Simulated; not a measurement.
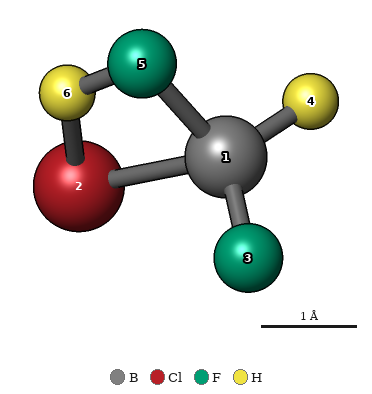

Fig. 1: The structure as given in the input (ball-and-stick view, seen at a tilt; atoms are numbered from 1 in the order of the input). Bond lengths as drawn: B–Cl 1.99 Å, B–F 1.32 to 1.55 Å, B–H 1.21 Å, Cl–H 1.60 Å and F–H 1.14 Å.

**Molecular dynamics, with input and output: BH2ClF2 (part 1 of 3)**

System: BH2ClF2.
Method: RKS LDA/def2-SVP.

It belongs to a series of runs on one base structure; here: dynamics from the highest image of the converged band. Figures and captions count atoms from 1; the log counts them from 0 in places.

## Input
```yaml
crystal:
  periodic: [false, false, false]
  atoms:
    - { symbol: B, position_ang: [0.005566, 0.199132, 0.054134] }
    - { symbol: Cl, position_ang: [0.002485, -0.23016, 1.995855] }
    - { symbol: F, position_ang: [1.154214, -0.134597, -0.501421] }
    - { symbol: H, position_ang: [-1.056804, -0.089186, -0.455043] }
    - { symbol: F, position_ang: [0.059865, 1.701382, 0.429862] }
    - { symbol: H, position_ang: [0.076276, 1.28213, 1.492314] }
basis:
  gaussian: { orbitals: def2-SVP }
hamiltonian:
  xc: lda
md:
  timestep: 0.5
  n_steps: 200
  ensemble: nve
  temperature: 100.0
  initial_velocities: maxwell_boltzmann
  seed: 3235
```

Run on 1 thread of Arm Neoverse V1, 24 GiB of memory available, shared host.

Run as:
```bash
dft run input.yaml --threads 1 --pin off --max-ram 2048MiB --backend cpu --events-out ev --progress --plain --runs-dir out
```

## Log
```
Engine: dft, aarch64-unknown-linux-gnu
Functional definition: SPW92
  exchange = slater_x
  correlation = pw_c
761 factors; their error is unknown
mean field evaluation 1: about -18574.2982 eV, gradient 3.0e1 eV
mean field evaluation 2: about -18571.4697 eV, gradient 5.4e1 eV
mean field evaluation 4: about -18575.9672 eV, gradient 1.3e0 eV
mean field evaluation 8: about -18575.9700 eV, gradient 2.5e-2 eV
mean field evaluation 16: about -18575.9315 eV, gradient 5.2e-5 eV
mean field -18575.93154729 eV, -682.6528931443 hartree, gradient 5.2e-5 eV, S^2 0.000000; 0 other end points of the search recorded, 0 dependent functions left out
the calculation of the forces begins
reference -18575.93157174 eV, -682.6528940427 hartree; 21, 21 occupied and 49, 49 virtual orbitals, 761 factors
md step     0: t =     0.00 fs  T =   100.0 K  F+E_penalty+E_count = -18575.93154729 eV  E_kin = 0.051704 eV  conserved = -18575.87984329 eV  (24 SCF iters)
these checks for a lower state are left out or cut short: starts, cluster_reference, orbital_swaps, neighbouring_geometries, increment
761 factors; their error is unknown
mean field -18575.93136737 eV, -682.6528865322 hartree, gradient 1.0e-5 eV, S^2 0.000000; 0 other end points of the search recorded, 0 dependent functions left out
the calculation of the forces begins
reference -18575.93139181 eV, -682.6528874306 hartree; 21, 21 occupied and 49, 49 virtual orbitals, 761 factors
md step     1: t =     0.50 fs  T =    99.7 K  F+E_penalty+E_count = -18575.93136737 eV  E_kin = 0.051525 eV  conserved = -18575.87984280 eV  (29 SCF iters)
[... from here on the SCF iterations and repeated set-up lines of each step are left out, up to the last step ...]
md step     2: t =     1.00 fs  T =    98.6 K  F+E_penalty+E_count = -18575.93080678 eV  E_kin = 0.050966 eV  conserved = -18575.87984090 eV  (29 SCF iters)
md step     3: t =     1.50 fs  T =    96.8 K  F+E_penalty+E_count = -18575.92989621 eV  E_kin = 0.050058 eV  conserved = -18575.87983790 eV  (29 SCF iters)
md step     4: t =     2.00 fs  T =    94.5 K  F+E_penalty+E_count = -18575.92868371 eV  E_kin = 0.048849 eV  conserved = -18575.87983426 eV  (29 SCF iters)
md step     5: t =     2.50 fs  T =    91.7 K  F+E_penalty+E_count = -18575.92722747 eV  E_kin = 0.047397 eV  conserved = -18575.87983049 eV  (28 SCF iters)
md step     6: t =     3.00 fs  T =    88.5 K  F+E_penalty+E_count = -18575.92558798 eV  E_kin = 0.045761 eV  conserved = -18575.87982702 eV  (28 SCF iters)
md step     7: t =     3.50 fs  T =    85.1 K  F+E_penalty+E_count = -18575.92382082 eV  E_kin = 0.043997 eV  conserved = -18575.87982418 eV  (28 SCF iters)
md step     8: t =     4.00 fs  T =    81.5 K  F+E_penalty+E_count = -18575.92197160 eV  E_kin = 0.042149 eV  conserved = -18575.87982212 eV  (28 SCF iters)
md step     9: t =     4.50 fs  T =    77.9 K  F+E_penalty+E_count = -18575.92007371 eV  E_kin = 0.040253 eV  conserved = -18575.87982078 eV  (29 SCF iters)
md step    10: t =     5.00 fs  T =    74.1 K  F+E_penalty+E_count = -18575.91814881 eV  E_kin = 0.038329 eV  conserved = -18575.87981983 eV  (29 SCF iters)
md step    11: t =     5.50 fs  T =    70.4 K  F+E_penalty+E_count = -18575.91621070 eV  E_kin = 0.036391 eV  conserved = -18575.87981922 eV  (22 SCF iters)
md step    12: t =     6.00 fs  T =    66.6 K  F+E_penalty+E_count = -18575.91426922 eV  E_kin = 0.034451 eV  conserved = -18575.87981855 eV  (22 SCF iters)
md step    13: t =     6.50 fs  T =    62.9 K  F+E_penalty+E_count = -18575.91233608 eV  E_kin = 0.032518 eV  conserved = -18575.87981800 eV  (22 SCF iters)
md step    14: t =     7.00 fs  T =    59.2 K  F+E_penalty+E_count = -18575.91042668 eV  E_kin = 0.030610 eV  conserved = -18575.87981661 eV  (22 SCF iters)
md step    15: t =     7.50 fs  T =    55.6 K  F+E_penalty+E_count = -18575.90856390 eV  E_kin = 0.028749 eV  conserved = -18575.87981491 eV  (21 SCF iters)
md step    16: t =     8.00 fs  T =    52.1 K  F+E_penalty+E_count = -18575.90677458 eV  E_kin = 0.026961 eV  conserved = -18575.87981313 eV  (22 SCF iters)
md step    17: t =     8.50 fs  T =    48.9 K  F+E_penalty+E_count = -18575.90508583 eV  E_kin = 0.025274 eV  conserved = -18575.87981180 eV  (22 SCF iters)
md step    18: t =     9.00 fs  T =    45.9 K  F+E_penalty+E_count = -18575.90351854 eV  E_kin = 0.023707 eV  conserved = -18575.87981121 eV  (25 SCF iters)
md step    19: t =     9.50 fs  T =    43.1 K  F+E_penalty+E_count = -18575.90208189 eV  E_kin = 0.022270 eV  conserved = -18575.87981162 eV  (22 SCF iters)
md step    20: t =    10.00 fs  T =    40.5 K  F+E_penalty+E_count = -18575.90076941 eV  E_kin = 0.020956 eV  conserved = -18575.87981305 eV  (22 SCF iters)
md step    21: t =    10.50 fs  T =    38.2 K  F+E_penalty+E_count = -18575.89955841 eV  E_kin = 0.019743 eV  conserved = -18575.87981529 eV  (22 SCF iters)
md step    22: t =    11.00 fs  T =    36.0 K  F+E_penalty+E_count = -18575.89841348 eV  E_kin = 0.018596 eV  conserved = -18575.87981792 eV  (21 SCF iters)
md step    23: t =    11.50 fs  T =    33.8 K  F+E_penalty+E_count = -18575.89729322 eV  E_kin = 0.017473 eV  conserved = -18575.87982036 eV  (22 SCF iters)
md step    24: t =    12.00 fs  T =    31.6 K  F+E_penalty+E_count = -18575.89615902 eV  E_kin = 0.016337 eV  conserved = -18575.87982209 eV  (22 SCF iters)
md step    25: t =    12.50 fs  T =    29.3 K  F+E_penalty+E_count = -18575.89498362 eV  E_kin = 0.015161 eV  conserved = -18575.87982267 eV  (22 SCF iters)
md step    26: t =    13.00 fs  T =    27.0 K  F+E_penalty+E_count = -18575.89375779 eV  E_kin = 0.013936 eV  conserved = -18575.87982191 eV  (23 SCF iters)
md step    27: t =    13.50 fs  T =    24.5 K  F+E_penalty+E_count = -18575.89249339 eV  E_kin = 0.012674 eV  conserved = -18575.87981984 eV  (22 SCF iters)
md step    28: t =    14.00 fs  T =    22.1 K  F+E_penalty+E_count = -18575.89122267 eV  E_kin = 0.011406 eV  conserved = -18575.87981681 eV  (22 SCF iters)
md step    29: t =    14.50 fs  T =    19.7 K  F+E_penalty+E_count = -18575.88999342 eV  E_kin = 0.010180 eV  conserved = -18575.87981325 eV  (22 SCF iters)
md step    30: t =    15.00 fs  T =    17.5 K  F+E_penalty+E_count = -18575.88886202 eV  E_kin = 0.009052 eV  conserved = -18575.87980968 eV  (22 SCF iters)
md step    31: t =    15.50 fs  T =    15.6 K  F+E_penalty+E_count = -18575.88788510 eV  E_kin = 0.008079 eV  conserved = -18575.87980658 eV  (22 SCF iters)
md step    32: t =    16.00 fs  T =    14.1 K  F+E_penalty+E_count = -18575.88711184 eV  E_kin = 0.007308 eV  conserved = -18575.87980432 eV  (22 SCF iters)
md step    33: t =    16.50 fs  T =    13.1 K  F+E_penalty+E_count = -18575.88657827 eV  E_kin = 0.006775 eV  conserved = -18575.87980307 eV  (22 SCF iters)
md step    34: t =    17.00 fs  T =    12.6 K  F+E_penalty+E_count = -18575.88630432 eV  E_kin = 0.006502 eV  conserved = -18575.87980282 eV  (22 SCF iters)
md step    35: t =    17.50 fs  T =    12.6 K  F+E_penalty+E_count = -18575.88629422 eV  E_kin = 0.006491 eV  conserved = -18575.87980336 eV  (22 SCF iters)
md step    36: t =    18.00 fs  T =    13.0 K  F+E_penalty+E_count = -18575.88653967 eV  E_kin = 0.006735 eV  conserved = -18575.87980436 eV  (22 SCF iters)
md step    37: t =    18.50 fs  T =    14.0 K  F+E_penalty+E_count = -18575.88702510 eV  E_kin = 0.007220 eV  conserved = -18575.87980545 eV  (21 SCF iters)
md step    38: t =    19.00 fs  T =    15.3 K  F+E_penalty+E_count = -18575.88773351 eV  E_kin = 0.007927 eV  conserved = -18575.87980630 eV  (21 SCF iters)
md step    39: t =    19.50 fs  T =    17.1 K  F+E_penalty+E_count = -18575.88865151 eV  E_kin = 0.008845 eV  conserved = -18575.87980674 eV  (21 SCF iters)
md step    40: t =    20.00 fs  T =    19.3 K  F+E_penalty+E_count = -18575.88977218 eV  E_kin = 0.009965 eV  conserved = -18575.87980678 eV  (21 SCF iters)
md step    41: t =    20.50 fs  T =    21.8 K  F+E_penalty+E_count = -18575.89109476 eV  E_kin = 0.011288 eV  conserved = -18575.87980664 eV  (25 SCF iters)
md step    42: t =    21.00 fs  T =    24.8 K  F+E_penalty+E_count = -18575.89262130 eV  E_kin = 0.012815 eV  conserved = -18575.87980668 eV  (21 SCF iters)
md step    43: t =    21.50 fs  T =    28.1 K  F+E_penalty+E_count = -18575.89435077 eV  E_kin = 0.014543 eV  conserved = -18575.87980732 eV  (21 SCF iters)
md step    44: t =    22.00 fs  T =    31.8 K  F+E_penalty+E_count = -18575.89627242 eV  E_kin = 0.016463 eV  conserved = -18575.87980894 eV  (21 SCF iters)
md step    45: t =    22.50 fs  T =    35.9 K  F+E_penalty+E_count = -18575.89836019 eV  E_kin = 0.018548 eV  conserved = -18575.87981169 eV  (21 SCF iters)
md step    46: t =    23.00 fs  T =    40.1 K  F+E_penalty+E_count = -18575.90057005 eV  E_kin = 0.020755 eV  conserved = -18575.87981551 eV  (22 SCF iters)
md step    47: t =    23.50 fs  T =    44.5 K  F+E_penalty+E_count = -18575.90284137 eV  E_kin = 0.023021 eV  conserved = -18575.87982003 eV  (23 SCF iters)
md step    48: t =    24.00 fs  T =    48.9 K  F+E_penalty+E_count = -18575.90510242 eV  E_kin = 0.025278 eV  conserved = -18575.87982471 eV  (22 SCF iters)
md step    49: t =    24.50 fs  T =    53.1 K  F+E_penalty+E_count = -18575.90727900 eV  E_kin = 0.027450 eV  conserved = -18575.87982893 eV  (22 SCF iters)
md step    50: t =    25.00 fs  T =    57.0 K  F+E_penalty+E_count = -18575.90930459 eV  E_kin = 0.029472 eV  conserved = -18575.87983235 eV  (29 SCF iters)
md step    51: t =    25.50 fs  T =    60.5 K  F+E_penalty+E_count = -18575.91112839 eV  E_kin = 0.031294 eV  conserved = -18575.87983409 eV  (29 SCF iters)
md step    52: t =    26.00 fs  T =    63.6 K  F+E_penalty+E_count = -18575.91272298 eV  E_kin = 0.032889 eV  conserved = -18575.87983426 eV  (29 SCF iters)
md step    53: t =    26.50 fs  T =    66.2 K  F+E_penalty+E_count = -18575.91408555 eV  E_kin = 0.034253 eV  conserved = -18575.87983300 eV  (29 SCF iters)
md step    54: t =    27.00 fs  T =    68.5 K  F+E_penalty+E_count = -18575.91523610 eV  E_kin = 0.035405 eV  conserved = -18575.87983065 eV  (29 SCF iters)
md step    55: t =    27.50 fs  T =    70.4 K  F+E_penalty+E_count = -18575.91621172 eV  E_kin = 0.036384 eV  conserved = -18575.87982772 eV  (29 SCF iters)
md step    56: t =    28.00 fs  T =    72.0 K  F+E_penalty+E_count = -18575.91705873 eV  E_kin = 0.037234 eV  conserved = -18575.87982475 eV  (21 SCF iters)
md step    57: t =    28.50 fs  T =    73.5 K  F+E_penalty+E_count = -18575.91782410 eV  E_kin = 0.038002 eV  conserved = -18575.87982221 eV  (21 SCF iters)
md step    58: t =    29.00 fs  T =    74.9 K  F+E_penalty+E_count = -18575.91854795 eV  E_kin = 0.038728 eV  conserved = -18575.87982041 eV  (21 SCF iters)
md step    59: t =    29.50 fs  T =    76.3 K  F+E_penalty+E_count = -18575.91925863 eV  E_kin = 0.039439 eV  conserved = -18575.87981948 eV  (21 SCF iters)
md step    60: t =    30.00 fs  T =    77.7 K  F+E_penalty+E_count = -18575.91997079 eV  E_kin = 0.040151 eV  conserved = -18575.87981930 eV  (21 SCF iters)
md step    61: t =    30.50 fs  T =    79.0 K  F+E_penalty+E_count = -18575.92068701 eV  E_kin = 0.040867 eV  conserved = -18575.87981962 eV  (21 SCF iters)
md step    62: t =    31.00 fs  T =    80.4 K  F+E_penalty+E_count = -18575.92140214 eV  E_kin = 0.041582 eV  conserved = -18575.87982005 eV  (21 SCF iters)
md step    63: t =    31.50 fs  T =    81.8 K  F+E_penalty+E_count = -18575.92210906 eV  E_kin = 0.042289 eV  conserved = -18575.87982006 eV  (25 SCF iters)
md step    64: t =    32.00 fs  T =    83.1 K  F+E_penalty+E_count = -18575.92280535 eV  E_kin = 0.042986 eV  conserved = -18575.87981967 eV  (21 SCF iters)
md step    65: t =    32.50 fs  T =    84.5 K  F+E_penalty+E_count = -18575.92349684 eV  E_kin = 0.043678 eV  conserved = -18575.87981866 eV  (21 SCF iters)
md step    66: t =    33.00 fs  T =    85.8 K  F+E_penalty+E_count = -18575.92419966 eV  E_kin = 0.044383 eV  conserved = -18575.87981708 eV  (21 SCF iters)
md step    67: t =    33.50 fs  T =    87.3 K  F+E_penalty+E_count = -18575.92493841 eV  E_kin = 0.045123 eV  conserved = -18575.87981527 eV  (21 SCF iters)
md step    68: t =    34.00 fs  T =    88.8 K  F+E_penalty+E_count = -18575.92574104 eV  E_kin = 0.045927 eV  conserved = -18575.87981369 eV  (21 SCF iters)
md step    69: t =    34.50 fs  T =    90.6 K  F+E_penalty+E_count = -18575.92663198 eV  E_kin = 0.046819 eV  conserved = -18575.87981273 eV  (21 SCF iters)
md step    70: t =    35.00 fs  T =    92.5 K  F+E_penalty+E_count = -18575.92762571 eV  E_kin = 0.047813 eV  conserved = -18575.87981267 eV  (22 SCF iters)
md step    71: t =    35.50 fs  T =    94.6 K  F+E_penalty+E_count = -18575.92872243 eV  E_kin = 0.048909 eV  conserved = -18575.87981353 eV  (22 SCF iters)
md step    72: t =    36.00 fs  T =    96.9 K  F+E_penalty+E_count = -18575.92990781 eV  E_kin = 0.050093 eV  conserved = -18575.87981505 eV  (27 SCF iters)
md step    73: t =    36.50 fs  T =    99.3 K  F+E_penalty+E_count = -18575.93115736 eV  E_kin = 0.051341 eV  conserved = -18575.87981682 eV  (27 SCF iters)
md step    74: t =    37.00 fs  T =   101.8 K  F+E_penalty+E_count = -18575.93244413 eV  E_kin = 0.052626 eV  conserved = -18575.87981797 eV  (27 SCF iters)
md step    75: t =    37.50 fs  T =   104.3 K  F+E_penalty+E_count = -18575.93374958 eV  E_kin = 0.053932 eV  conserved = -18575.87981797 eV  (27 SCF iters)
md step    76: t =    38.00 fs  T =   106.9 K  F+E_penalty+E_count = -18575.93507312 eV  E_kin = 0.055257 eV  conserved = -18575.87981636 eV  (27 SCF iters)
md step    77: t =    38.50 fs  T =   109.5 K  F+E_penalty+E_count = -18575.93643968 eV  E_kin = 0.056627 eV  conserved = -18575.87981297 eV  (27 SCF iters)
md step    78: t =    39.00 fs  T =   112.4 K  F+E_penalty+E_count = -18575.93790283 eV  E_kin = 0.058095 eV  conserved = -18575.87980783 eV  (27 SCF iters)
md step    79: t =    39.50 fs  T =   115.5 K  F+E_penalty+E_count = -18575.93954354 eV  E_kin = 0.059742 eV  conserved = -18575.87980136 eV  (27 SCF iters)
md step    80: t =    40.00 fs  T =   119.3 K  F+E_penalty+E_count = -18575.94146412 eV  E_kin = 0.061670 eV  conserved = -18575.87979414 eV  (27 SCF iters)
md step    81: t =    40.50 fs  T =   123.8 K  F+E_penalty+E_count = -18575.94377919 eV  E_kin = 0.063992 eV  conserved = -18575.87978683 eV  (27 SCF iters)
md step    82: t =    41.00 fs  T =   129.2 K  F+E_penalty+E_count = -18575.94660517 eV  E_kin = 0.066825 eV  conserved = -18575.87978011 eV  (27 SCF iters)
md step    83: t =    41.50 fs  T =   135.9 K  F+E_penalty+E_count = -18575.95004992 eV  E_kin = 0.070275 eV  conserved = -18575.87977461 eV  (27 SCF iters)
md step    84: t =    42.00 fs  T =   144.0 K  F+E_penalty+E_count = -18575.95420381 eV  E_kin = 0.074433 eV  conserved = -18575.87977064 eV  (25 SCF iters)
md step    85: t =    42.50 fs  T =   153.5 K  F+E_penalty+E_count = -18575.95913385 eV  E_kin = 0.079365 eV  conserved = -18575.87976856 eV  (27 SCF iters)
md step    86: t =    43.00 fs  T =   164.6 K  F+E_penalty+E_count = -18575.96487990 eV  E_kin = 0.085112 eV  conserved = -18575.87976839 eV  (27 SCF iters)
md step    87: t =    43.50 fs  T =   177.3 K  F+E_penalty+E_count = -18575.97145418 eV  E_kin = 0.091684 eV  conserved = -18575.87977013 eV  (26 SCF iters)
md step    88: t =    44.00 fs  T =   191.6 K  F+E_penalty+E_count = -18575.97884228 eV  E_kin = 0.099069 eV  conserved = -18575.87977377 eV  (26 SCF iters)
md step    89: t =    44.50 fs  T =   207.4 K  F+E_penalty+E_count = -18575.98700569 eV  E_kin = 0.107226 eV  conserved = -18575.87977955 eV  (26 SCF iters)
md step    90: t =    45.00 fs  T =   224.5 K  F+E_penalty+E_count = -18575.99588305 eV  E_kin = 0.116096 eV  conserved = -18575.87978661 eV  (26 SCF iters)
md step    91: t =    45.50 fs  T =   242.9 K  F+E_penalty+E_count = -18576.00539566 eV  E_kin = 0.125601 eV  conserved = -18575.87979502 eV  (26 SCF iters)
md step    92: t =    46.00 fs  T =   262.4 K  F+E_penalty+E_count = -18576.01545089 eV  E_kin = 0.135647 eV  conserved = -18575.87980432 eV  (26 SCF iters)
md step    93: t =    46.50 fs  T =   282.6 K  F+E_penalty+E_count = -18576.02595026 eV  E_kin = 0.146137 eV  conserved = -18575.87981367 eV  (26 SCF iters)
md step    94: t =    47.00 fs  T =   303.6 K  F+E_penalty+E_count = -18576.03680166 eV  E_kin = 0.156980 eV  conserved = -18575.87982184 eV  (24 SCF iters)
md step    95: t =    47.50 fs  T =   325.1 K  F+E_penalty+E_count = -18576.04793615 eV  E_kin = 0.168109 eV  conserved = -18575.87982739 eV  (24 SCF iters)
md step    96: t =    48.00 fs  T =   347.2 K  F+E_penalty+E_count = -18576.05932697 eV  E_kin = 0.179498 eV  conserved = -18575.87982920 eV  (24 SCF iters)
md step    97: t =    48.50 fs  T =   369.8 K  F+E_penalty+E_count = -18576.07100412 eV  E_kin = 0.191177 eV  conserved = -18575.87982689 eV  (24 SCF iters)
md step    98: t =    49.00 fs  T =   393.1 K  F+E_penalty+E_count = -18576.08305593 eV  E_kin = 0.203234 eV  conserved = -18575.87982148 eV  (24 SCF iters)
md step    99: t =    49.50 fs  T =   417.4 K  F+E_penalty+E_count = -18576.09560883 eV  E_kin = 0.215793 eV  conserved = -18575.87981596 eV  (24 SCF iters)
md step   100: t =    50.00 fs  T =   442.8 K  F+E_penalty+E_count = -18576.10878028 eV  E_kin = 0.228967 eV  conserved = -18575.87981371 eV  (24 SCF iters)
md step   101: t =    50.50 fs  T =   469.6 K  F+E_penalty+E_count = -18576.12261769 eV  E_kin = 0.242797 eV  conserved = -18575.87982030 eV  (24 SCF iters)
md step   102: t =    51.00 fs  T =   497.4 K  F+E_penalty+E_count = -18576.13703061 eV  E_kin = 0.257193 eV  conserved = -18575.87983798 eV  (24 SCF iters)
md step   103: t =    51.50 fs  T =   525.9 K  F+E_penalty+E_count = -18576.15175409 eV  E_kin = 0.271888 eV  conserved = -18575.87986639 eV  (24 SCF iters)
md step   104: t =    52.00 fs  T =   554.0 K  F+E_penalty+E_count = -18576.16635651 eV  E_kin = 0.286455 eV  conserved = -18575.87990168 eV  (25 SCF iters)
md step   105: t =    52.50 fs  T =   580.9 K  F+E_penalty+E_count = -18576.18030117 eV  E_kin = 0.300363 eV  conserved = -18575.87993781 eV  (24 SCF iters)
md step   106: t =    53.00 fs  T =   605.5 K  F+E_penalty+E_count = -18576.19304630 eV  E_kin = 0.313079 eV  conserved = -18575.87996751 eV  (24 SCF iters)
md step   107: t =    53.50 fs  T =   627.0 K  F+E_penalty+E_count = -18576.20415704 eV  E_kin = 0.324172 eV  conserved = -18575.87998485 eV  (24 SCF iters)
md step   108: t =    54.00 fs  T =   644.8 K  F+E_penalty+E_count = -18576.21339504 eV  E_kin = 0.333408 eV  conserved = -18575.87998719 eV  (24 SCF iters)
```

The LDA/def2-SVP dynamics run behind this (6 atoms in its input) needed 3 min (wall time) on one thread of Arm Neoverse V1. The machine was shared with other jobs. The program was a development build.
